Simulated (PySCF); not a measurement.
```yaml
atoms:
  - { symbol: C, position_ang: [0.7578, 2.2208, 1.9382] }
  - { symbol: C, position_ang: [0.6208, 1.5368, 0.9580] }
  - { symbol: P, position_ang: [0.4639, 0.6913, -0.5837] }
  - { symbol: C, position_ang: [1.6593, -0.6783, -0.2155] }
  - { symbol: Si, position_ang: [3.4353, -0.0307, -0.4528] }
  - { symbol: C, position_ang: [-1.2220, -0.1283, -0.2648] }
  - { symbol: C, position_ang: [-1.2836, -0.9313, 1.0302] }
  - { symbol: C, position_ang: [-1.5192, -1.0267, -1.4649] }
  - { symbol: C, position_ang: [-2.2340, 1.0173, -0.2189] }
  - { symbol: H, position_ang: [0.8706, 2.7825, 2.8197] }
  - { symbol: H, position_ang: [1.4678, -1.4864, -0.9239] }
  - { symbol: H, position_ang: [1.5073, -1.0589, 0.7947] }
  - { symbol: H, position_ang: [3.6758, 1.0997, 0.4435] }
  - { symbol: H, position_ang: [3.6004, 0.3812, -1.8477] }
  - { symbol: H, position_ang: [4.3626, -1.1240, -0.1432] }
  - { symbol: H, position_ang: [-0.9648, -0.3248, 1.8770] }
  - { symbol: H, position_ang: [-0.6554, -1.8185, 0.9765] }
  - { symbol: H, position_ang: [-2.3079, -1.2578, 1.2101] }
  - { symbol: H, position_ang: [-0.8106, -1.8519, -1.5211] }
  - { symbol: H, position_ang: [-1.4569, -0.4576, -2.3921] }
  - { symbol: H, position_ang: [-2.5214, -1.4468, -1.3865] }
  - { symbol: H, position_ang: [-3.2487, 0.6285, -0.1397] }
  - { symbol: H, position_ang: [-2.0425, 1.6618, 0.6376] }
  - { symbol: H, position_ang: [-2.1662, 1.6219, -1.1231] }
```

Geometry: GFN2-xTB.

Level of theory: PBE0/pcSseg-1, SCF density, gas phase, non-relativistic (PySCF).

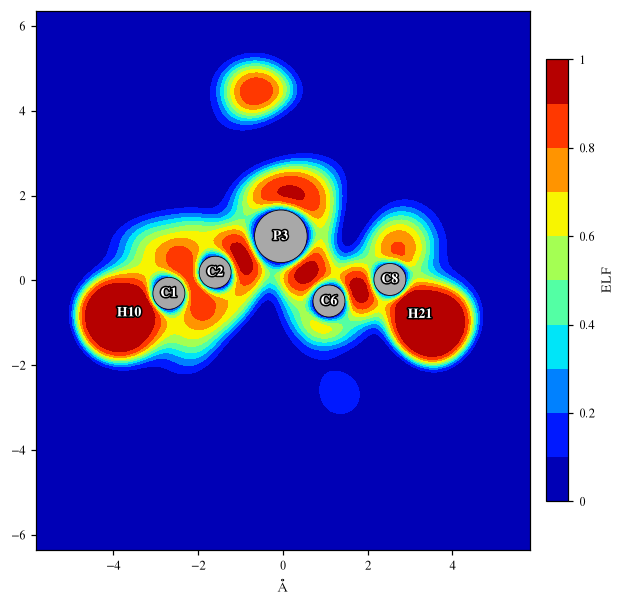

C$_{7}$H$_{15}$PSi. Electron localisation function on the plane of atoms C2, P3 and C6. Grey discs cover the atomic cores.

**What does the map show?**

The plane passes through C, P and H nuclei.
C–C (1.20 Å): the ELF peaks at about 0.85 between the atoms; a short, multiple covalent bond.
C–P (1.77 Å): the ELF peaks at about 0.95 between the atoms (localised, covalent bonding).
C–H (1.05 Å): the ELF climbs to about 1 towards the hydrogen, as it does in any bond to H (a covalent bond by its length).
C–P (1.90 Å): the ELF peaks at about 0.95 between the atoms; localised, covalent bonding.
The ELF also peaks beside P3, away from the bonds: lone-pair regions.

Timing: the PBE0/pcSseg-1 NMR shielding run behind this (24 atoms in its input) needed 2 min of wall time on one thread of Intel Xeon Platinum 8259CL, with a peak memory of 1.1 GiB. The host was shared with other jobs.
